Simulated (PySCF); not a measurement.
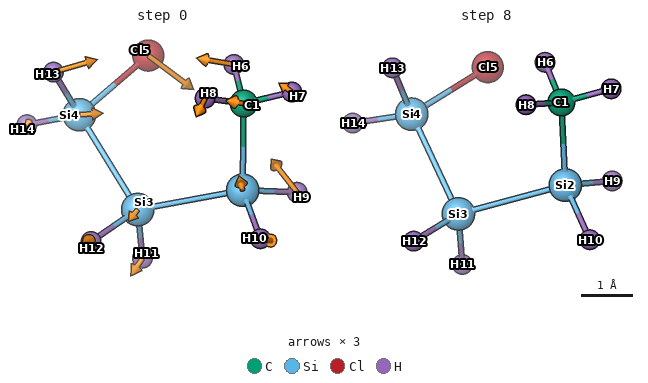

The structure of CH9ClSi3 before (left) and after (right) a relaxation, at one scale. The orange arrows give the displacements, magnified 3 times.

The picture is a ball-and-stick view, seen at a tilt.

The start comes from GFN2-xTB. Its atoms were then displaced at random by about 0.01 Å.

Method: PBE0-D3(BJ)/def2-SVP geometry optimisation, gas phase (PySCF 2.14.0, density-fitted response routines). 

> Describe what moved and what it gained.

Cl5 moves most after the best rigid fit: 0.40 Å. By element the largest moves are Cl 0.40 Å, H 0.38 Å, Si 0.17 Å, C 0.15 Å. Among the contacts that change: Si4–H14 1.414 → 1.492 Å, Si4–Cl5 2.045 → 2.090 Å, Si2–H10 1.460 → 1.498 Å, Si2–Si3 2.316 → 2.350 Å. Bond angles that change, for instance: Si2–Si3–Si4 116.6° → 106.0°, Si3–Si2–H9 112.9° → 107.9°, H11–Si3–H12 103.7° → 108.5°. Over 8 geometry steps the energy falls by 6.50 kcal/mol.

The PBE0-D3(BJ)/def2-SVP geometry optimisation behind this (14 atoms in its input) took 67 s of wall time on one thread of Arm Neoverse V2, with a peak memory of 0.52 GiB. The host was shared, so the time is rough.
